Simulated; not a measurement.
# Atoms in SbAs

SbAs in the orthorhombic space group Imm2, with a = 4.026 Å, b = 5.797 Å and c = 4.266 Å. Cell and atoms were relaxed with PBEsol.

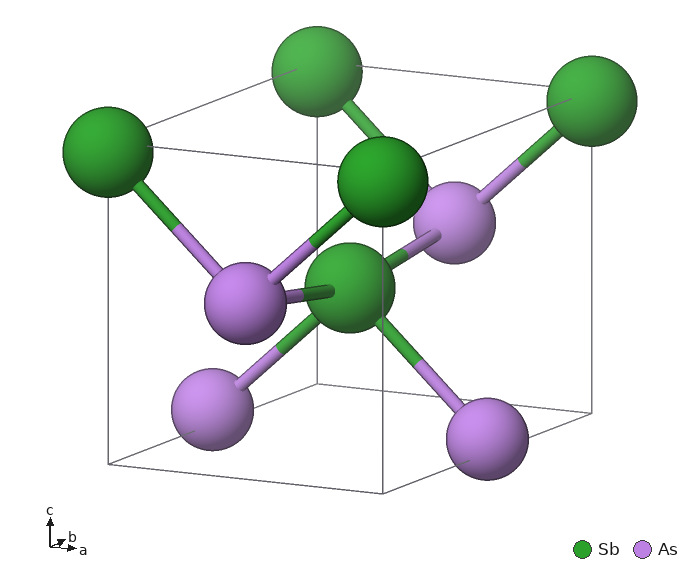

The frame is the conventional cell.

Each Sb has six As neighbours, four at 2.70–2.92 Å and two at 3.18 Å, at the corners of a distorted octahedron. Each As has six Sb neighbours, four at 2.70–2.92 Å and two at 3.18 Å, at the corners of a distorted octahedron. The bonds link all atoms into one three-dimensional net.

The conventional cell holds 2 formula units in 99.6 Å³, which makes a density of 6.56 g/cm³. The structure was constructed for the calculation and doesn't come from an experiment.

The run (cell relaxation, PBEsol, SbAs, 2 atoms, k-mesh 14×14×14, cutoff 420 eV) took 45 s on 4 threads of Arm Neoverse V2, shared host.
